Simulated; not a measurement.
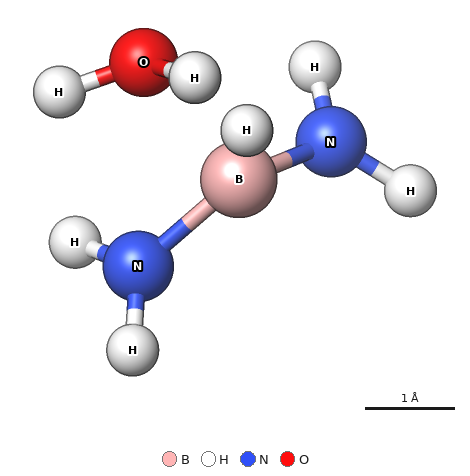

The structure as given in the input (ball-and-stick view, seen at a tilt). Bond lengths as drawn: B–N 1.55 Å, H–N 1.06 Å and H–O 1.01 to 1.26 Å.

Geometry relaxation, with input and output: BN2H7O

The run: geometry relaxation of BN2H7O. Method and program: RKS B3LYP-D4/6-31G*.

The input holds or restrains some coordinates. It belongs to a series of runs on one base structure; here: pulled along the bonds that form and break, towards end B.

### Input
```yaml
crystal:
  periodic: [false, false, false]
  atoms:
    - { symbol: B, position_ang: [0.0, 0.0, 0.0] }
    - { symbol: H, position_ang: [0.0, 0.0, 1.54] }
    - { symbol: "N", position_ang: [1.3423, 0.0, -0.775] }
    - { symbol: H, position_ang: [1.8089, -0.9179, -1.0268] }
    - { symbol: H, position_ang: [1.7937, 0.9179, -1.0532] }
    - { symbol: "N", position_ang: [-1.3423, 0.0, -0.775] }
    - { symbol: H, position_ang: [-2.0112, -0.8164, -0.6764] }
    - { symbol: H, position_ang: [-1.5914, 0.8164, -1.4036] }
    - { symbol: O, position_ang: [-0.2139, 1.6086, 0.5392] }
    - { symbol: H, position_ang: [-1.1525, 1.9139, 0.3252] }
    - { symbol: H, position_ang: [-0.1135, 0.8538, 1.537] }
basis:
  gaussian: { orbitals: "6-31G*" }
hamiltonian:
  xc: b3lyp
  dispersion: d4
relax:
  f_tol: 0.15
  max_steps: 25
  restrain:
    - { distance: [0, 8], at: 1.41, k: 30.0 }
    - { distance: [10, 1], at: 0.66, k: 30.0 }
    - { distance: [0, 1], at: 2.39, k: 30.0 }
    - { distance: [10, 8], at: 2.21, k: 30.0 }
output:
  orbitals: {}
```

Run on 1 thread of Arm Neoverse V1, 24 GiB of memory available, shared host.

Launch command:
```bash
dft run input.yaml --threads 1 --pin off --max-ram 2048MiB --backend cpu --events-out ev --progress --plain --runs-dir out
```

### The program's output
```
The last accepted step is kept in [file] (removed where the run ends without a failure and the disk answers)
Engine: dft, aarch64-unknown-linux-gnu
Functional definition: B3LYP
  parameter a0 = 0.2
  parameter ax = 0.72
  parameter ac = 0.81
  exchange = (1 - a0 - ax)*slater_x + ax*b88_x + a0*exact_x
  correlation = (1 - ac)*vwn_rpa_c + ac*lyp_c
864 factors; integrals over basis functions are off by at most 5.5e-4 eV
mean field evaluation 1: about -5802.3571 eV, gradient 8.1e1 eV
mean field evaluation 2: about -5774.5546 eV, gradient 1.3e2 eV
mean field evaluation 4: about -5814.5128 eV, gradient 7.7e0 eV
mean field evaluation 8: about -5814.6464 eV, gradient 5.3e-1 eV
mean field evaluation 16: about -5814.6472 eV, gradient 1.1e-4 eV
mean field -5814.64719677 eV, -213.6843431720 hartree, gradient 2.5e-5 eV, S^2 0.000000; 0 other end points of the search recorded, 0 dependent functions left out
the calculation of the forces begins
reference -5814.64738728 eV, -213.6843501729 hartree; 17, 17 occupied and 57, 57 virtual orbitals, 864 factors
relax step   1: F+E_penalty+E_count = -5814.89547755 eV  Δ(F+E_penalty+E_count) = +0.000e0 eV  max|allowed force component| = 4.341e0 eV/Å  E_restraint = 26.47138437 eV  max|allowed force component, restraints' pulls added| = 2.593e1 eV/Å  Δτ_max = 0.0000 Å  (28 SCF iters, accepted)
  distance B 0 - O 8 = 1.7100 Å
  distance H 10 - H 1 = 0.8613 Å
  distance B 0 - H 1 = 1.5400 Å
  distance H 10 - O 8 = 1.2552 Å
these checks for a lower state are left out or cut short: starts, cluster_reference, orbital_swaps, neighbouring_geometries, increment
864 factors; integrals over basis functions are off by at most 6.1e-4 eV
mean field -5816.08849092 eV, -213.7373097550 hartree, gradient 1.2e-5 eV, S^2 0.000000; 0 other end points of the search recorded, 0 dependent functions left out
[... from here on the field's lines of each further geometry are left out, up to the last ...]
relax step   2: F+E_penalty+E_count = -5816.34147675 eV  Δ(F+E_penalty+E_count) = -1.446e0 eV  max|allowed force component| = 5.602e0 eV/Å  E_restraint = 10.96162746 eV  max|allowed force component, restraints' pulls added| = 1.921e1 eV/Å  Δτ_max = 0.1949 Å  (34 SCF iters, accepted)
relax step   3: F+E_penalty+E_count = -5817.88908044 eV  Δ(F+E_penalty+E_count) = -1.548e0 eV  max|allowed force component| = 4.048e0 eV/Å  E_restraint = 2.43214787 eV  max|allowed force component, restraints' pulls added| = 9.966e0 eV/Å  Δτ_max = 0.1950 Å  (29 SCF iters, accepted)
relax step   4: F+E_penalty+E_count = -5818.92474856 eV  Δ(F+E_penalty+E_count) = -1.036e0 eV  max|allowed force component| = 1.703e0 eV/Å  E_restraint = 0.04855284 eV  max|allowed force component, restraints' pulls added| = 2.079e0 eV/Å  Δτ_max = 0.1985 Å  (28 SCF iters, accepted)
relax step   5: F+E_penalty+E_count = -5819.39742134 eV  Δ(F+E_penalty+E_count) = -4.727e-1 eV  max|allowed force component| = 1.354e0 eV/Å  E_restraint = 0.04702929 eV  max|allowed force component, restraints' pulls added| = 1.050e0 eV/Å  Δτ_max = 0.1982 Å  (27 SCF iters, accepted)
relax step   6: F+E_penalty+E_count = -5819.70926394 eV  Δ(F+E_penalty+E_count) = -3.118e-1 eV  max|allowed force component| = 1.423e0 eV/Å  E_restraint = 0.04685717 eV  max|allowed force component, restraints' pulls added| = 1.021e0 eV/Å  Δτ_max = 0.1921 Å  (27 SCF iters, accepted)
relax step   7: F+E_penalty+E_count = -5819.92932812 eV  Δ(F+E_penalty+E_count) = -2.201e-1 eV  max|allowed force component| = 1.431e0 eV/Å  E_restraint = 0.04392307 eV  max|allowed force component, restraints' pulls added| = 5.675e-1 eV/Å  Δτ_max = 0.2000 Å  (26 SCF iters, accepted)
relax step   8: F+E_penalty+E_count = -5820.04130303 eV  Δ(F+E_penalty+E_count) = -1.120e-1 eV  max|allowed force component| = 1.494e0 eV/Å  E_restraint = 0.04000273 eV  max|allowed force component, restraints' pulls added| = 3.692e-1 eV/Å  Δτ_max = 0.1999 Å  (26 SCF iters, accepted)
the calculation of the forces begins
reference -5819.83402319 eV, -213.8749555271 hartree; 17, 17 occupied and 57, 57 virtual orbitals, 864 factors
relax step   9: F+E_penalty+E_count = -5820.08469779 eV  Δ(F+E_penalty+E_count) = -4.339e-2 eV  max|allowed force component| = 1.558e0 eV/Å  E_restraint = 0.03746542 eV  max|allowed force component, restraints' pulls added| = 1.061e-1 eV/Å  Δτ_max = 0.2000 Å  (27 SCF iters, accepted)
```

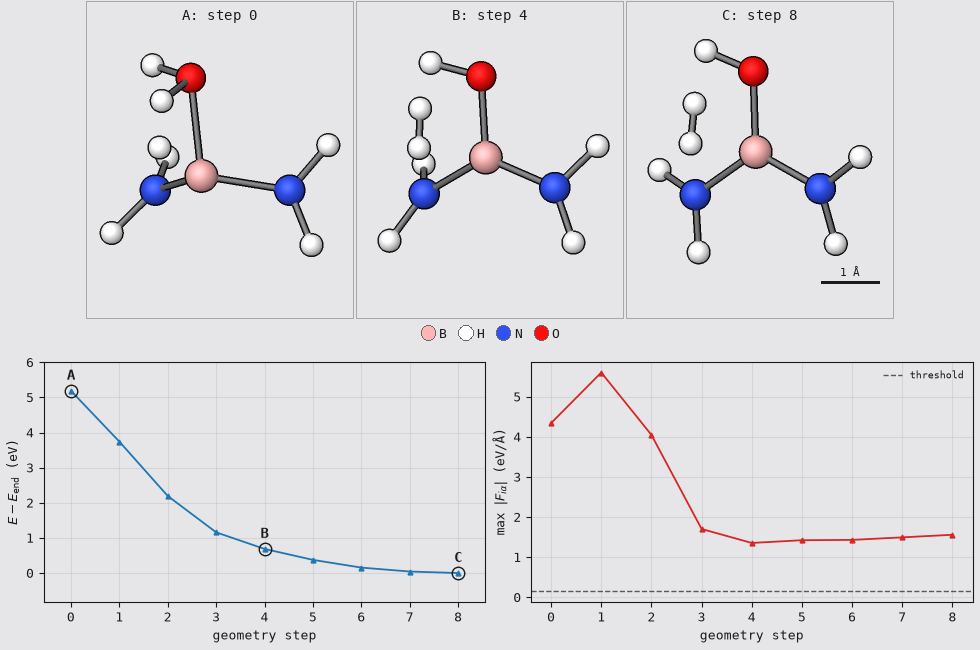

Frames of the restrained relaxation (ball-and-stick view, seen at a tilt) above the curves, on which the letters mark them (the first geometry is step 0 here and step 1 in the log).

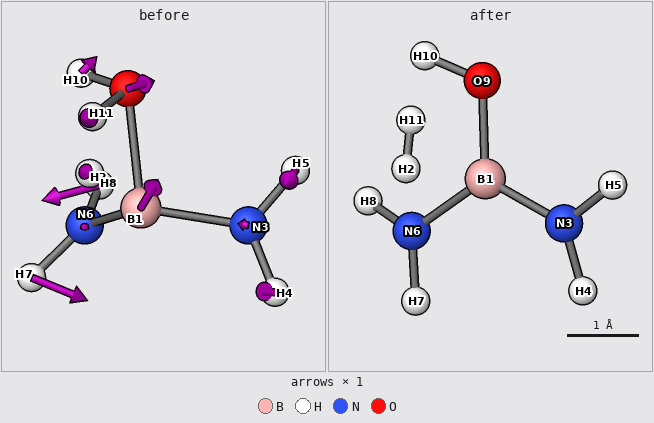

Before (left) and after (right) the restrained relaxation, at one scale (ball-and-stick view, seen at a tilt). The pink arrows give the displacements, at true length. The energy falls by 5.189 eV in 8 geometry steps. Largest force component: 4.3 eV/Å at the start, 1.6 eV/Å at the end. H8 moves most after the best rigid fit: 0.90 Å. Largest moves by element: H 0.90 Å, B 0.78 Å, O 0.58 Å, N 0.17 Å. Among the contacts that change: O9–H11 1.255 → 2.220 Å, B1–O9 1.710 → 1.400 Å, H2–H11 0.861 → 0.706 Å, B1–N3 1.550 → 1.419 Å. Among the angles that change: N6–B1–O9 92.8° → 121.6°, N3–B1–O9 105.4° → 116.3°, H7–N6–H8 120.0° → 111.3°. (Atoms are counted from 1 in the order of the input.)

```
  distance B 0 - O 8 = 1.4002 Å
  distance H 10 - H 1 = 0.7063 Å
  distance B 0 - H 1 = 2.4025 Å
  distance H 10 - O 8 = 2.2202 Å
864 factors; integrals over basis functions are off by at most 9.8e-4 eV
mean field -5819.83382228 eV, -213.8749481436 hartree, gradient 7.7e-6 eV, S^2 0.000000; 1 other end points of the search recorded, 0 dependent functions left out
the calculation of the forces begins
reference -5819.83402319 eV, -213.8749555271 hartree; 17, 17 occupied and 57, 57 virtual orbitals, 864 factors
Total energy: -5820.08489871 eV, -213.8841750322 hartree
Atom 0 at    -0.086605     0.599645    -0.489761 Å, force     0.100873     0.369756    -0.229706 eV/Å
Atom 1 at    -0.032065    -0.007973     1.833984 Å, force     0.003363    -1.558483     0.228249 eV/Å
Atom 2 at     1.178715    -0.002319    -0.715624 Å, force     0.060593    -0.015295    -0.009247 eV/Å
Atom 3 at     1.328444    -0.831704    -1.269335 Å, force    -0.020593     0.028590     0.073491 eV/Å
Atom 4 at     2.026064     0.482618    -0.459616 Å, force    -0.022771    -0.024066    -0.044150 eV/Å
Atom 5 at    -1.312255    -0.088404    -0.751946 Å, force    -0.072618     0.013675    -0.058015 eV/Å
Atom 6 at    -1.336303    -0.989653    -1.203691 Å, force     0.077353    -0.061683    -0.021831 eV/Å
Atom 7 at    -2.178299     0.410159    -0.881973 Å, force    -0.096139     0.061650     0.026357 eV/Å
Atom 8 at    -0.070762     1.895758     0.039789 Å, force    -0.097664    -0.091443    -0.411044 eV/Å
Atom 9 at    -0.965309     2.213606     0.223003 Å, force     0.053871    -0.016055     0.045156 eV/Å
Atom 10 at    -0.031523     0.694567     1.906570 Å, force     0.013733     1.293355     0.400740 eV/Å
Dipole moment:    -0.258601    -0.187164    -0.272801 e Å
```

### Trajectory as extended XYZ (Å, eV, eV/Å), 9 frames, from step=1 to step=9
```
11
Properties=species:S:1:pos:R:3:forces:R:3 step=1 energy=-5814.89548
B     0.0000    0.0000    0.0000   -0.0688   4.3413  -2.7959
H     0.0000    0.0000    1.5400    0.4235  -3.8161  -0.1248
N     1.3423    0.0000   -0.7750   -1.0462  -0.9349   1.2728
H     1.8089   -0.9179   -1.0268   -0.6449   2.0312   0.1560
H     1.7937    0.9179   -1.0532   -0.6122  -1.8936   0.8422
N    -1.3423    0.0000   -0.7750   -0.3761  -2.6756   1.3149
H    -2.0112   -0.8164   -0.6764    0.8594   1.7986  -0.7613
H    -1.5914    0.8164   -1.4036    0.5662  -1.7928   1.0748
O    -0.2139    1.6086    0.5392    0.1005   2.1125  -0.3157
H    -1.1525    1.9139    0.3252    1.5163  -0.9025   0.5491
H    -0.1135    0.8538    1.5370   -0.7177   1.7318  -1.2120
11
Properties=species:S:1:pos:R:3:forces:R:3 step=2 energy=-5816.34148
B    -0.0105    0.1224   -0.1513   -0.4207   5.6022  -2.7457
H     0.0021   -0.0255    1.7307    0.1225  -1.2178   0.9877
N     1.3443   -0.0002   -0.7755   -1.4396  -0.8075   1.2813
H     1.8013   -0.9015   -1.0252   -0.5153   1.3832  -0.0003
H     1.7943    0.8986   -1.0458   -0.2318  -1.2515   0.7998
N    -1.3577   -0.0156   -0.7826    0.0746  -2.1365   0.7453
H    -2.0085   -0.8086   -0.6821    0.4578   0.8511  -0.6938
H    -1.5941    0.7936   -1.3971    0.0814  -1.3090   0.9039
O    -0.1992    1.6562    0.3857    0.8029   0.1067  -1.3529
H    -1.1529    1.9137    0.3194    1.0064  -0.6839  -0.0200
H    -0.0989    0.7431    1.6552    0.0618  -0.5371   0.0947
11
Properties=species:S:1:pos:R:3:forces:R:3 step=3 energy=-5817.88908
B    -0.0248    0.2652   -0.2832   -0.2365   4.0475  -1.5142
H     0.0034   -0.0434    1.8622    0.3479  -2.9249   1.0511
N     1.3318   -0.0027   -0.7633   -0.9217   0.0403   0.7499
H     1.7902   -0.8888   -1.0235   -0.6361   0.9922   0.0142
H     1.7925    0.8829   -1.0340    0.0649  -1.0766   0.6161
N    -1.3602   -0.0331   -0.7855    0.0706  -0.7872   0.0107
H    -2.0022   -0.8073   -0.6877    0.2115   0.1047  -0.5095
H    -1.5984    0.7769   -1.3847   -0.4856  -1.1797   0.6105
O    -0.1800    1.6868    0.2237    0.5777  -0.6712  -1.0006
H    -1.1454    1.9055    0.3132    1.2555  -0.6378  -0.1598
H    -0.0868    0.6342    1.7942   -0.2482   2.0926   0.1314
11
Properties=species:S:1:pos:R:3:forces:R:3 step=4 energy=-5818.92475
B    -0.0396    0.4224   -0.4036    0.0029  -0.3065  -0.8861
H     0.0064   -0.1036    1.9403    0.2190  -1.7032   0.3867
N     1.3058    0.0190   -0.7390   -0.5129   0.4052   0.2773
H     1.7340   -0.8597   -1.0203   -0.6082   0.4130  -0.1240
H     1.8192    0.8597   -1.0008    0.4442  -0.5328   0.4182
N    -1.3675   -0.0481   -0.7983    0.6609   0.4249   0.0561
H    -1.9747   -0.8373   -0.7034    0.1645  -0.3218  -0.2908
H    -1.6652    0.7353   -1.3780   -0.9387  -0.6890   0.0863
O    -0.1348    1.7164    0.0781    0.2853   1.0032  -0.0319
H    -1.0698    1.8796    0.3021    0.4668  -0.0520  -0.1430
H    -0.0937    0.5926    1.9543   -0.1839   1.3590   0.2512
11
Properties=species:S:1:pos:R:3:forces:R:3 step=5 energy=-5819.39742
B    -0.0459    0.4861   -0.4493   -0.5011   0.1755  -0.3113
H     0.0009   -0.1199    1.8829    0.1396  -1.3542   0.3068
N     1.2667    0.0275   -0.7243    0.5235   0.7773   0.0099
H     1.6069   -0.8589   -1.0751   -0.3575   0.2832  -0.1351
H     1.9187    0.8233   -0.8333   -0.2041  -1.0496   0.4029
N    -1.3635   -0.0621   -0.7885    0.2697   0.8229  -0.0307
H    -1.8617   -0.9408   -0.7224    0.5259   0.1402  -0.2572
H    -1.8128    0.6709   -1.3484   -0.4429  -0.8095   0.3581
O    -0.0950    1.7969    0.0681    0.3788  -0.1975  -0.7347
H    -1.0148    1.9685    0.2910   -0.2126   0.1569   0.0982
H    -0.0794    0.5848    1.9306   -0.1193   1.0548   0.2931
11
Properties=species:S:1:pos:R:3:forces:R:3 step=6 energy=-5819.70926
B    -0.0661    0.5312   -0.4658    0.5057   0.3585  -0.4403
H    -0.0049   -0.1135    1.8528    0.1229  -1.4230   0.3261
N     1.2378    0.0290   -0.7187    0.5993   0.6310   0.1528
H     1.5051   -0.8474   -1.1479   -0.1942   0.2687  -0.0383
H     1.9883    0.7429   -0.6733   -0.5939  -1.0210   0.1353
N    -1.3483   -0.0453   -0.7606   -0.9337  -0.0085  -0.2536
H    -1.7138   -1.0002   -0.7695    0.6424   0.5450  -0.2199
H    -1.9317    0.6183   -1.2850    0.0035  -0.6664   0.4611
O    -0.0816    1.8439    0.0303   -0.1069  -0.0165  -0.4759
H    -0.9947    2.0255    0.2937    0.0595   0.1653   0.0614
H    -0.0699    0.5919    1.8756   -0.1047   1.1671   0.2914
11
Properties=species:S:1:pos:R:3:forces:R:3 step=7 energy=-5819.92933
B    -0.0599    0.5598   -0.4896   -0.0543   0.1233  -0.3559
H    -0.0314   -0.0763    1.8305    0.1026  -1.4307   0.3400
N     1.2270    0.0081   -0.7001    0.4047   0.3287   0.1060
H     1.4475   -0.8287   -1.2205   -0.1115   0.1488   0.0106
H     2.0133    0.6506   -0.5723   -0.3111  -0.5600  -0.0019
N    -1.3347   -0.0640   -0.7356   -0.4511   0.2463  -0.1806
H    -1.5738   -1.0396   -0.9023    0.4178   0.4286  -0.1125
H    -2.0292    0.5854   -1.1135    0.0692  -0.5675   0.2656
O    -0.0768    1.8737   -0.0031    0.0073  -0.0295  -0.4425
H    -0.9730    2.0777    0.2943    0.0035   0.1135   0.0572
H    -0.0888    0.6294    1.8436   -0.0771   1.1987   0.3141
11
Properties=species:S:1:pos:R:3:forces:R:3 step=8 energy=-5820.04130
B    -0.0766    0.5715   -0.4941   -0.1522   0.2970  -0.3950
H     0.0025   -0.0137    1.8367    0.0992  -1.4939   0.3047
N     1.1952   -0.0177   -0.6862    0.3204   0.1563   0.0856
H     1.3846   -0.8229   -1.2643   -0.0531   0.0868   0.0407
H     2.0081    0.5581   -0.4874   -0.1317  -0.2950  -0.0537
N    -1.3272   -0.0750   -0.7644   -0.2730   0.1105  -0.0597
H    -1.4546   -1.0366   -1.0628    0.1705   0.2958  -0.0204
H    -2.1030    0.5289   -1.0242    0.0580  -0.3692   0.0908
O    -0.0879    1.8855   -0.0062    0.0169  -0.1106  -0.3440
H    -0.9718    2.1074    0.3157    0.0164   0.0699   0.0044
H    -0.0491    0.6907    1.8685   -0.0714   1.2526   0.3465
11
Properties=species:S:1:pos:R:3:forces:R:3 step=9 energy=-5820.08470
B    -0.0866    0.5996   -0.4898    0.1009   0.3698  -0.2297
H    -0.0321   -0.0080    1.8340    0.0034  -1.5585   0.2282
N     1.1787   -0.0023   -0.7156    0.0606  -0.0153  -0.0092
H     1.3284   -0.8317   -1.2693   -0.0206   0.0286   0.0735
H     2.0261    0.4826   -0.4596   -0.0228  -0.0241  -0.0442
N    -1.3123   -0.0884   -0.7519   -0.0726   0.0137  -0.0580
H    -1.3363   -0.9897   -1.2037    0.0774  -0.0617  -0.0218
H    -2.1783    0.4102   -0.8820   -0.0961   0.0617   0.0264
O    -0.0708    1.8958    0.0398   -0.0977  -0.0914  -0.4110
H    -0.9653    2.2136    0.2230    0.0539  -0.0161   0.0452
H    -0.0315    0.6946    1.9066    0.0137   1.2934   0.4007
```

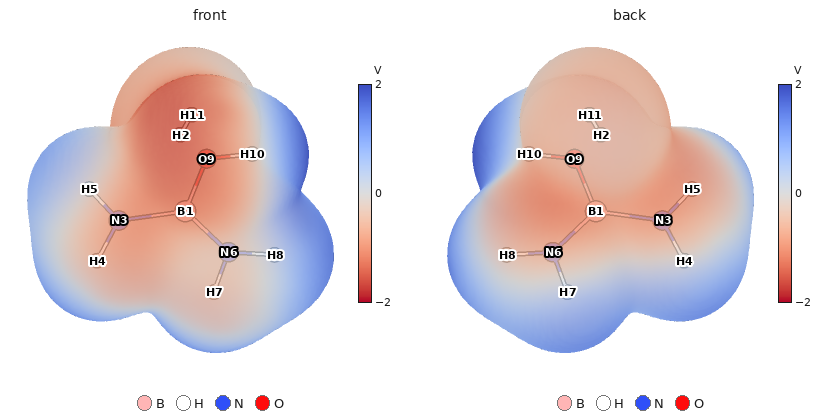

The electrostatic potential painted on the density surface at 0.001 e/bohr³, seen face on and from behind; the colour scale runs from red (negative) to blue (positive).

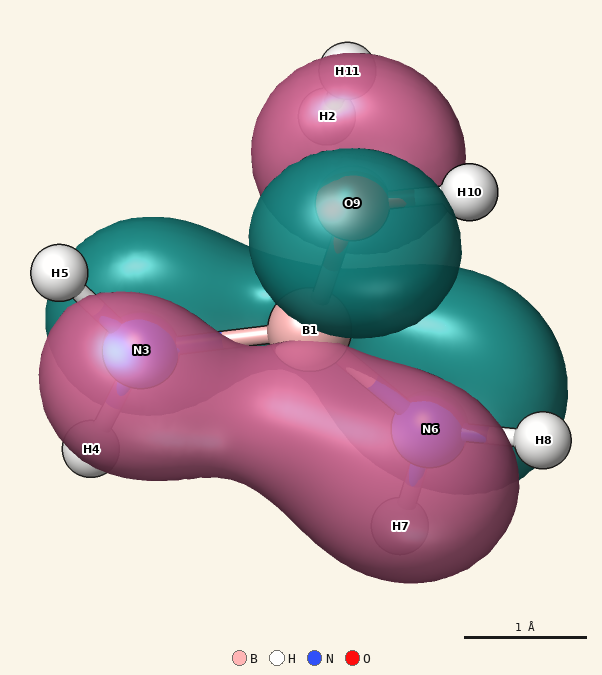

The HOMO−1 at ±0.1 Å⁻³ᐟ² (teal and pink are the two phases), seen at a tilt. Its energy is −7.05 eV.

### Summary

```json
{"quantity": "outcome", "value": "converged under the restraints of the input"}
{"quantity": "total energy", "value": "−5820.0849 eV"}
{"quantity": "mean-field energy", "value": "−5819.8340 eV"}
{"quantity": "largest force (length of the vector) at the end, held atoms and coordinates included", "value": "1.575 eV/Å"}
{"quantity": "wall time", "value": "30 s"}
{"quantity": "peak memory", "value": "0.14 GiB"}
```
